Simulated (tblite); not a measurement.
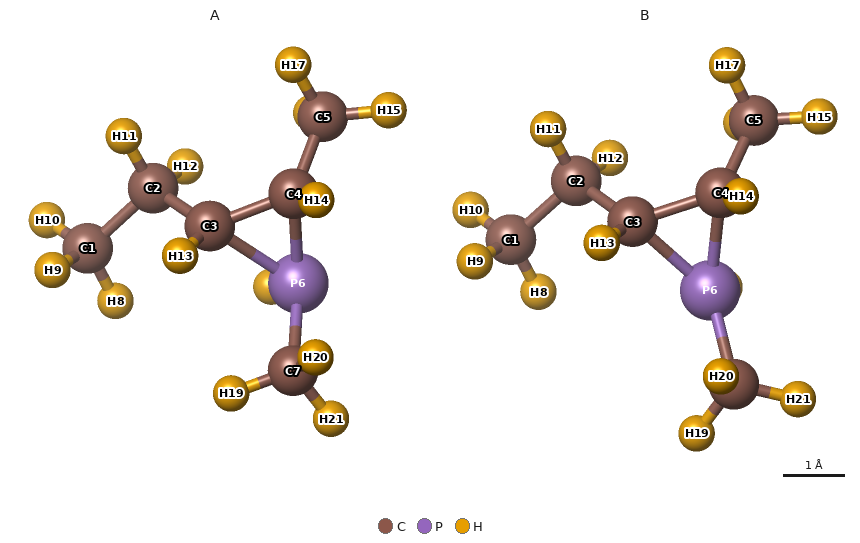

Two geometries of C$_{6}$H$_{14}$P (charge +1), drawn at one scale. One is the start of a relaxation, the other its converged end. The picture is a ball-and-stick view, seen at a tilt.

The calculation used GFN2-xTB geometry optimisation, gas phase in tblite. 

Which of the two is the end point?

Structure B is the relaxed one. Over 120 geometry steps the energy falls by 0.421 eV. The atom that moves furthest after the best rigid fit is an H atom (0.99 Å). By element the largest moves are H 0.99 Å, P 0.38 Å, C 0.29 Å. Among the contacts that change: C–P 1.896 → 1.811 Å, H–P 1.416 → 1.372 Å, C–C 1.507 → 1.543 Å, C–C 1.480 → 1.510 Å. Bond angles that change, for instance: C–P–C 97.4° → 122.2°, C–P–H 98.9° → 115.0°, C–P–C 108.9° → 121.6°. The run took 0.82 s on 1 thread of Intel(R) Xeon(R) Platinum 8488C (shared host).
